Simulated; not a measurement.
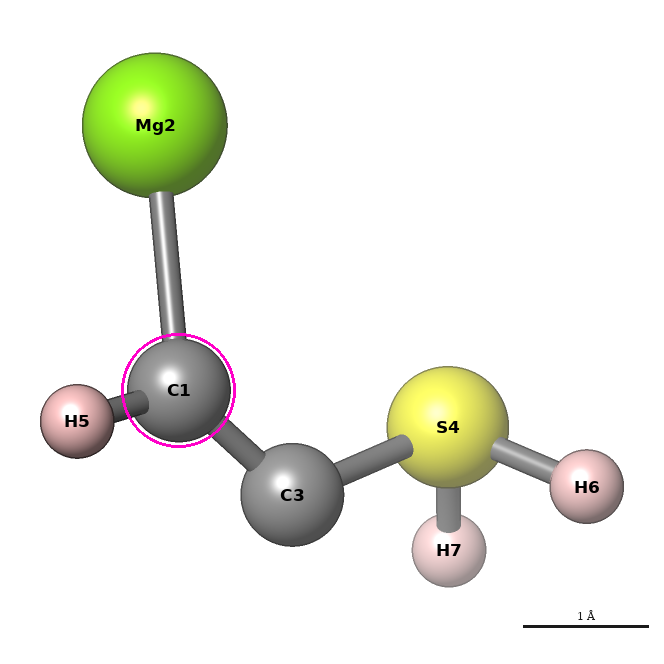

Orthographic view. Atoms fade into the background with distance from the viewer. The species has charge +1 and is a spin singlet. Computed geometry: PBE0-D4/def2-TZVP optimisation. No frequency run is at hand to confirm it as a minimum.

### Which atoms are bonded to the circled atom?

The circled atom is C1; it is bonded to Mg2, C3, H5.

### Which atom is farthest from the viewer?

H7, 1.7 Å behind the mean position.

### Which atom is nearest the viewer?

H5, 1.4 Å in front of the mean position.

### What is the shortest path along bonds from the circled atom to H7?

C1–C3–S4–H7, 3 bonds; through space the two are 3.48 Å apart.

Run time: the PBE0-D4/def2-TZVP run behind this (7 atoms in its input) needed 39 s of wall time on 2 threads of Arm Neoverse V1. The host was shared, and the program was a development build.
